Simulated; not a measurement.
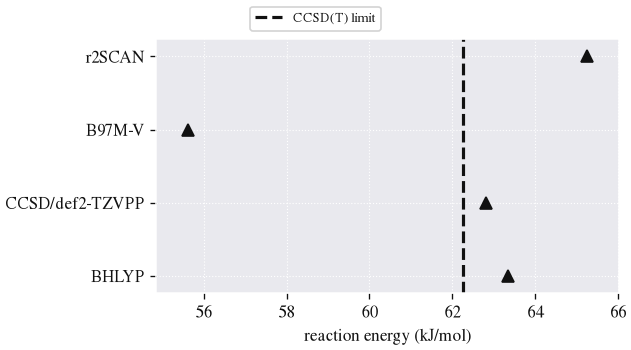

Electronic reaction energy of AlB₂H₅O (B[O][AlH][BH2]) + SiH₄ ([SiH4]) → AlBH₄ ([BH2][AlH2]) + BSiH₅O (BO[SiH3]) (SMILES in brackets) at several levels (functionals in def2-TZVPP unless a basis is named), isolated molecules at PBE0-D4 triple-zeta geometries, minima by their frequencies, no zero-point or thermal terms. The line is frozen-core CCSD(T) at the basis limit (MP2 extrapolated from triple and quadruple zeta, plus CCSD(T) less MP2 in a smaller set). No dispersion term is added to r2SCAN and BHLYP. The distance of CCSD/def2-TZVPP to the limit includes basis error.

Q: Which level comes closest to the line (CCSD(T) limit), and which misses most?

A: Closest CCSD/def2-TZVPP (62.8 kJ/mol), against 62.3 kJ/mol; farthest B97M-V (55.6 kJ/mol).

Q: What range do the values span, the line included?

A: From 55.6 kJ/mol (B97M-V) to 65.3 kJ/mol (r2SCAN).

Known limits of this run: one conformer of each flexible molecule.
